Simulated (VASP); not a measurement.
# Bands of Pb(111) along high-symmetry lines

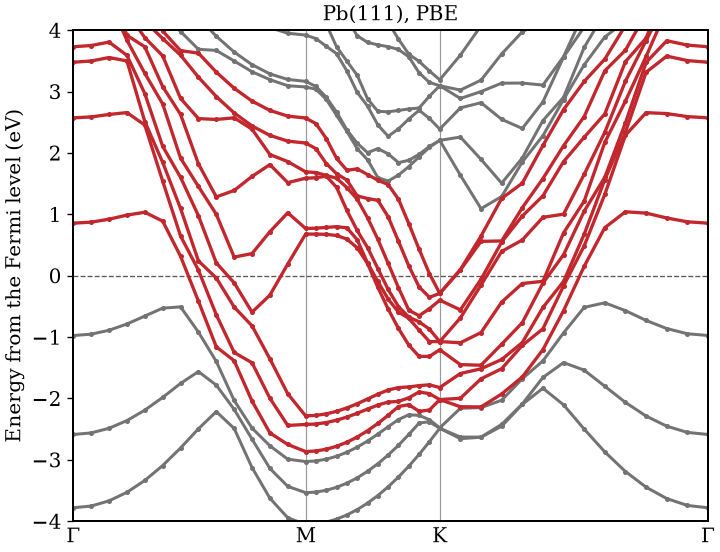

Pb(111) as a slab 14 Å thick, with a = 3.500 Å in the plane. The plot shows bands taken from a PBE calculation by VASP (a plane-wave cutoff of 300 eV and 18 × 18 × 1 k-points). Dots are the computed points. Zero is the Fermi level.

There is no gap: nine bands pass through the Fermi level on the path. The lowest of them runs from −2.87 eV at M to 1.04 eV between Γ and K (about 31 % of the way from Γ). Another, higher up, runs from −2.44 eV between M and Γ (about 8 % of the way from M) to 2.66 eV between Γ and M (about 23 % of the way from Γ). Spin–orbit coupling is left out.

Run time: 52 s on 2 MPI ranks of Intel Xeon 6975P-C (Granite Rapids), shared host (VASP, SCF, bands and DOS, PBE, Pb, 6 atoms, k-mesh 18×18×1, cutoff 300 eV).
